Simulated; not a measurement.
# How the atoms of HfO₂ vibrate

A single layer of HfO₂ with a hexagonal cell, 1.9 Å from its lowest to its highest nuclei. The arrows show how the atoms move in two of the vibrations at the zone centre; half a period later all arrows turn round. Modes computed with PBE by linear response (a plane-wave cutoff of 420 eV and 9 × 9 × 1 k-points).

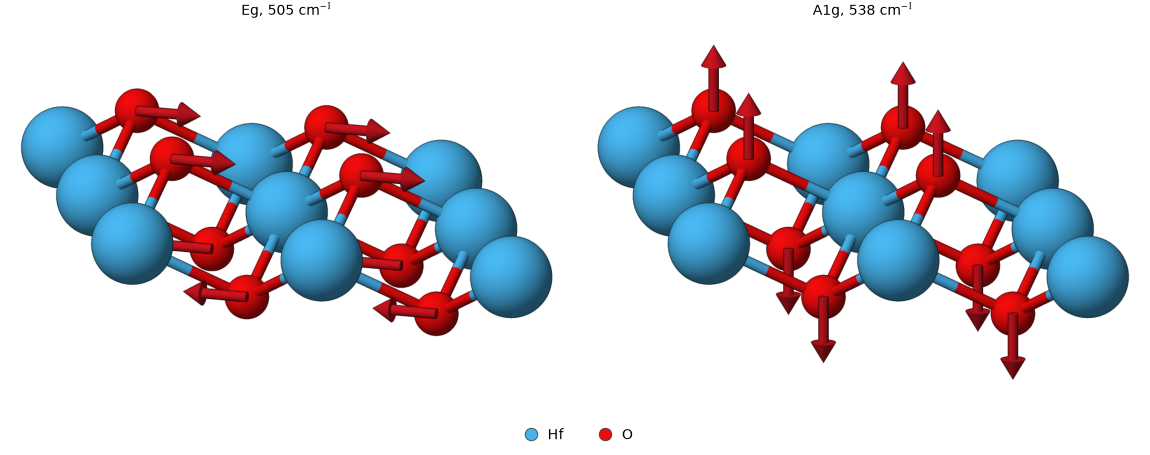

The Eg mode at 505 cm⁻¹ is twofold, so the motion can also point elsewhere; in it the Hf atom stays at rest and the O atoms move. The A1g mode at 538 cm⁻¹: only O atoms move.

Run time: 35 s on 4 threads of Arm Neoverse V1, shared host (DFPT phonons, PBE, HfO2, 3 atoms, k-mesh 9×9×1, cutoff 420 eV).
